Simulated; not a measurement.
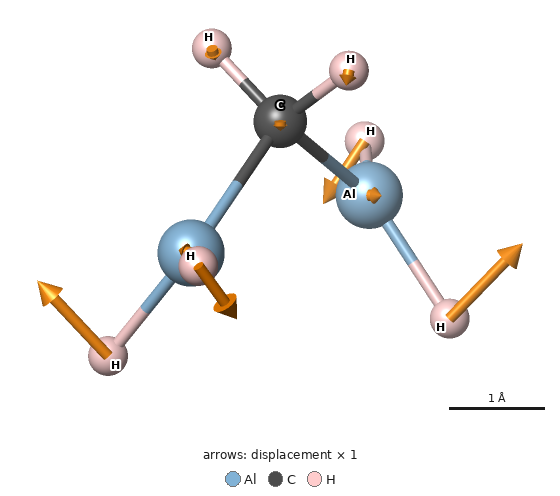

This is a relaxation of CH6Al2. The starting structure is drawn; orange arrows show the displacements, at their true length. The two geometries are superimposed by the best rigid fit.

Style: ball-and-stick. Shown from a free direction.

Computed with an electronic-structure code, RKS PBE0-D4/def2-TZVP. Settings: force threshold 0.005 eV/Å; at most 200 steps.

Atoms of which element are displaced furthest, and by how much?

Hydrogen: up to 1.12 Å, against 0.16 Å for aluminium.

What happened in the run?

The energy falls by 0.170 eV in 16 accepted moves (17 points after the start). The largest force component goes from 0.72 to 0.0022 eV/Å. The line search rejected the trial step at point 12 of the run, counted from 0. The largest move after the best rigid fit is that of an H atom, 1.12 Å. Largest moves by element: H 1.12 Å, Al 0.16 Å, C 0.11 Å. Some distances before and after: Al–C 1.987 → 1.936 Å, Al–H 1.551 → 1.589 Å, C–H 1.108 → 1.097 Å. Bond angles that change, for instance: Al–C–Al 112.0° → 118.4°, H–Al–H 114.3° → 119.8°, C–Al–H 125.1° → 120.1°. Among other motions, groups turn about Al–C by about 45°, Al–C by about 45°.

Cost: the PBE0-D4/def2-TZVP relaxation behind this (9 atoms in its input) needed 49 s (wall time) on 2 threads of Arm Neoverse V2. The command was `dft run in.yaml --threads 2 --pin off --events-out ev --progress --plain --max-ram 4352MiB`. The host was shared, and the program was a development build.
